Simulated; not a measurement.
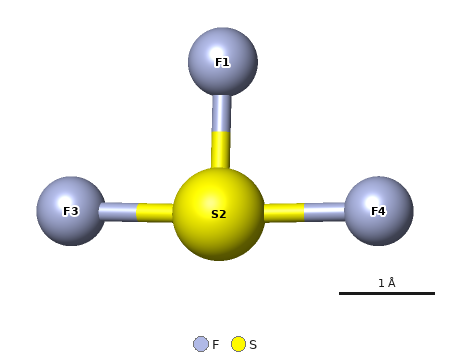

The input geometry (ball-and-stick view, seen at a tilt; atoms are numbered from 1 in the order of the input). Bond lengths as drawn: F–S 1.61 to 1.69 Å.

SF$_{3}$: single-point calculation

SF$_{3}$, multiplicity 2, computed with B3LYP/def2-TZVPP, UKS.

The geometry was optimised with B3LYP/def2-SVP.

## The input
```yaml
crystal:
  periodic: [false, false, false]
  atoms:
    - symbol: F
      position_ang: [0.425908, 0.185940, 1.088833]
    - symbol: S
      position_ang: [0.009293, -0.077537, -0.441661]
    - symbol: F
      position_ang: [-0.236815, -1.697311, -0.035430]
    - symbol: F
      position_ang: [-0.198386, 1.588908, -0.611742]
basis:
  gaussian:
    orbitals: def2-TZVPP
magnetization:
  spin_polarized: true
  initial_magnetization: 1
hamiltonian:
  xc: {name: B3LYP}
```

Hardware: 1 thread of AMD EPYC (Zen 5), 128 GiB of memory available, shared host.

Launch command:
```bash
dft run in.yaml --threads 1 --pin off --max-ram 3480MiB --events-out events.jsonl --progress --plain --runs-dir runs
```

## Output
```
Functional definition: B3LYP
  name "B3LYP"
  parameter a0 = 0.2
  parameter ax = 0.72
  parameter ac = 0.81
  exchange = (1 - a0 - ax)*slater_x + ax*b88_x + a0*exact_x
  correlation = (1 - ac)*vwn_rpa_c + ac*lyp_c
764 factors; their error is unknown
mean field evaluation 1: about -18983.6338 eV, gradient 4.1e1 eV
mean field evaluation 2: about -18965.2579 eV, gradient 8.8e1 eV
mean field evaluation 4: about -18988.3172 eV, gradient 5.3e0 eV
mean field evaluation 8: about -18988.3948 eV, gradient 5.1e-2 eV
mean field evaluation 16: about -18988.4300 eV, gradient 1.8e-4 eV
mean field -18988.42997693 eV, -697.8119308322 hartree, gradient 4.0e-5 eV, S^2 0.755232; 0 other end points of the search recorded, 0 dependent functions left out
reference -18988.43012755 eV, -697.8119363673 hartree; 22, 21 occupied and 113, 114 virtual orbitals, 764 factors
Total energy: -18988.43012755 eV, -697.8119363673 hartree
```

## Summary

| quantity | value |
| --- | --- |
| outcome | converged |
| total energy | −697.811936 hartree |
| basis functions | 135 |
| ⟨S²⟩ | 0.755 |
| SCF solution under orbital rotations | stable |
| wall time | 2 s |
| peak memory | 0.28 GiB |
